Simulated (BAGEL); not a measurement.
# B3LYP/def2-TZVP (density fitting with qzvpp-jkfit) run of BH2Br (SMILES BBr)

Aim: the energy change on altering one bond length of BH2Br at B3LYP/def2-TZVP (density fitting with qzvpp-jkfit), from 2 runs. 

Program for the calculation: BAGEL 1.2.2.

3 further runs of the same task are left out: 3 set aside as unsound or not needed.

## Step 1: The structure to begin with

BH2Br has 4 atoms, charge 0, and is taken as a singlet. SMILES: `BBr`. The coordinates come from a PBE0-D4/def2-TZVP relaxation.

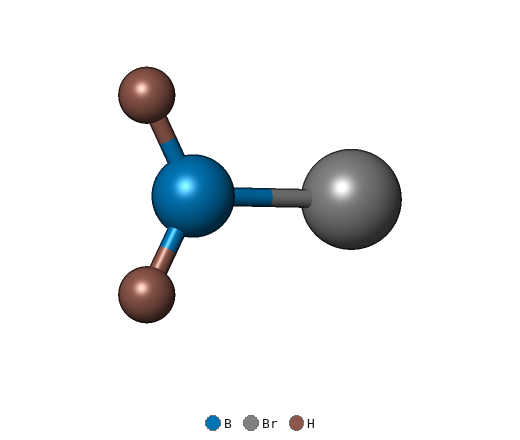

Viewed from a chosen angle; boron blue, bromine grey, hydrogen brown.

## Step 2: A single-point energy at B3LYP/def2-TZVP (density fitting with qzvpp-jkfit)

job.json

```json
{ "bagel": [

{
  "title": "molecule",
  "basis": "def2-tzvp.json",
  "df_basis": "qzvpp-jkfit",
  "angstrom": true,
  "geometry": [
    { "atom": "B", "xyz": [      -0.153900,       0.025000,      -0.096900 ] },
    { "atom": "Br", "xyz": [       1.470100,      -0.363400,       0.790800 ] },
    { "atom": "H", "xyz": [      -1.111200,      -0.617300,       0.191700 ] },
    { "atom": "H", "xyz": [      -0.149500,       0.895400,      -0.905900 ] }
  ]
},

{
  "title": "ks",
  "xc_func": "b3lyp"
},

{
  "title": "print",
  "file": "orbitals.molden",
  "orbitals": true
}

]}
```

The basis set def2-TZVP is read from a file made from the Basis Set Exchange's data (not shown).

Started as:

```console
BAGEL_NUM_THREADS=1 BAGEL job.json > job.out
```

The log of the run:

```text
* using 1 threads per process

  ===============================================================
  ===============================================================

  *** Geometry ***

  { "atom" : "B", "xyz" : [     -0.290829,      0.047243,     -0.183114 ] },
  { "atom" : "Br", "xyz" : [      2.778086,     -0.686726,      1.494395 ] },
  { "atom" : "H", "xyz" : [     -2.099864,     -1.166528,      0.362260 ] },
  { "atom" : "H", "xyz" : [     -0.282514,      1.692061,     -1.711903 ] },

  Number of auxiliary basis functions:      377

  Since a DF basis is specified, we compute 2- and 3-index integrals:
    o Being stored without compression. Storage requirement is 0.025 GB

  Number of basis functions:       91
  Number of electrons      :       42

    * METHOD: MOLECULE                             0.17

  *** Kohn-Sham DFT ***

    * Removing 5286 points whose weight is below 1.00e-10
    * Grid points: 54338

  === Nuclear Repulsion ===
    67.5893265299

       - DIIS with orbital gradients will be used.

  === KS iteration (b3lyp / def2-tzvp.json) ===
      0      -2499.95121516          0.11691381           0.20
      1      -2185.08980867          0.28303340           0.19
      2      -2510.54472484          0.14056570           0.19
      3      -2586.92145129          0.13648808           0.19
      4      -2598.55824511          0.06463641           0.19
      5      -2597.27829616          0.08258783           0.19
      6      -2597.85182079          0.07545884           0.19
      7      -2597.83226444          0.07605969           0.19
      8      -2599.65870080          0.03476276           0.19
      9      -2600.25551178          0.00373069           0.19
     10      -2600.25894865          0.00127795           0.19
     11      -2600.25970612          0.00017471           0.19
     12      -2600.25971744          0.00001730           0.19
     13      -2600.25971758          0.00000340           0.19
     14      -2600.25971758          0.00000064           0.19
     15      -2600.25971758          0.00000018           0.19
     16      -2600.25971758          0.00000005           0.19
     17      -2600.25971758          0.00000001           0.19
     18      -2600.25971758          0.00000001           0.19
    * SCF iteration converged.

    * Permanent dipole moment:
           (    0.175387,    -0.041917,     0.095957) a.u.

    * METHOD: KS                                   3.93

    * METHOD: PRINT                                0.02

  ===============================================================
```

Run time: 4.5 s. Hardware: 1 thread of Arm Neoverse V1, shared host; peak memory 0.26 GiB.

## Step 3: The distorted shape at the same level

dft.json

```json
{ "bagel" : [

{
  "title" : "molecule",
  "basis" : "def2-tzvp.json",
  "df_basis" : "qzvpp-jkfit",
  "angstrom" : true,
  "geometry" : [
    { "atom" : "B", "xyz" : [      -0.965863,       0.219191,      -0.540730 ] },
    { "atom" : "Br", "xyz" : [       1.470100,      -0.363400,       0.790800 ] },
    { "atom" : "H", "xyz" : [      -1.923163,      -0.423109,      -0.252130 ] },
    { "atom" : "H", "xyz" : [      -0.961463,       1.089591,      -1.349730 ] }
  ]
},

{
  "title" : "ks",
  "xc_func" : "b3lyp"
},

{
  "title" : "print",
  "file" : "orbitals.molden",
  "orbitals" : true
}

]}
```

The basis set def2-TZVP is read from a file made from the Basis Set Exchange's data (not shown).

Started as:

```console
BAGEL_NUM_THREADS=1 BAGEL dft.json > dft.out
```

The log of the run:

```text
* using 1 threads per process

  ===============================================================
  ===============================================================

  *** Geometry ***

  { "atom" : "B", "xyz" : [     -1.825217,      0.414211,     -1.021832 ] },
  { "atom" : "Br", "xyz" : [      2.778086,     -0.686726,      1.494395 ] },
  { "atom" : "H", "xyz" : [     -3.634251,     -0.799560,     -0.476457 ] },
  { "atom" : "H", "xyz" : [     -1.816902,      2.059029,     -2.550620 ] },

  Number of auxiliary basis functions:      377

  Since a DF basis is specified, we compute 2- and 3-index integrals:
    o Being stored without compression. Storage requirement is 0.025 GB

  Number of basis functions:       91
  Number of electrons      :       42

    * METHOD: MOLECULE                             0.16

  *** Kohn-Sham DFT ***

    * Removing 4528 points whose weight is below 1.00e-10
    * Grid points: 55096

  === Nuclear Repulsion ===
    47.7848621605

       - DIIS with orbital gradients will be used.

  === KS iteration (b3lyp / def2-tzvp.json) ===
      0      -2496.01475023          0.10403039           0.20
      1      -2143.50763865          0.25510267           0.19
      2      -2508.45482680          0.12931453           0.19
      3      -2586.69256501          0.10826617           0.19
      4      -2598.94760713          0.04670438           0.19
      5      -2596.71669844          0.06212374           0.19
      6      -2599.84412029          0.02741192           0.19
      7      -2597.86323638          0.06104146           0.19
      8      -2600.10809987          0.01130263           0.19
      9      -2600.13750868          0.00731409           0.19
     10      -2600.16500123          0.00095432           0.19
     11      -2600.16519336          0.00053806           0.19
     12      -2600.16533649          0.00011662           0.19
     13      -2600.16534490          0.00003264           0.19
     14      -2600.16534558          0.00000558           0.19
     15      -2600.16534560          0.00000191           0.19
     16      -2600.16534560          0.00000043           0.19
     17      -2600.16534560          0.00000018           0.19
     18      -2600.16534560          0.00000019           0.19
     19      -2600.16534560          0.00000011           0.19
     20      -2600.16534560          0.00000003           0.19
     21      -2600.16534560          0.00000001           0.19
    * SCF iteration converged.

    * Permanent dipole moment:
           (    1.410186,    -0.337253,     0.770878) a.u.

    * METHOD: KS                                   4.47

    * METHOD: PRINT                                0.02

  ===============================================================
```

It took 4.8 s on 1 thread of Arm Neoverse V1, shared host; peak memory 0.26 GiB.

## Step 4: What came out

Level: B3LYP/def2-TZVP (density fitting with qzvpp-jkfit).

| quantity | value |
| --- | --- |
| first shape: total energy | -2600.25972 Eh |
| first shape: dipole moment | 0.52 D |
| first shape: HOMO energy | -7.98 eV |
| first shape: LUMO energy | -2.21 eV |
| first shape: HOMO–LUMO gap | 5.77 eV |
| distorted shape: total energy | -2600.16535 Eh |
| distorted shape: dipole moment | 4.17 D |
| distorted shape: HOMO energy | -7.32 eV |
| distorted shape: LUMO energy | -3.68 eV |
| distorted shape: HOMO–LUMO gap | 3.64 eV |
| energy change with the B1–Br2 bond stretched from 1.891 to 2.837 Å | 2.568 eV |

What this shows: With the B1–Br2 bond stretched from 1.891 to 2.837 Å the energy rises by 2.57 eV (248 kJ/mol). The first shape isn't relaxed at this level, so the change isn't measured from a minimum.
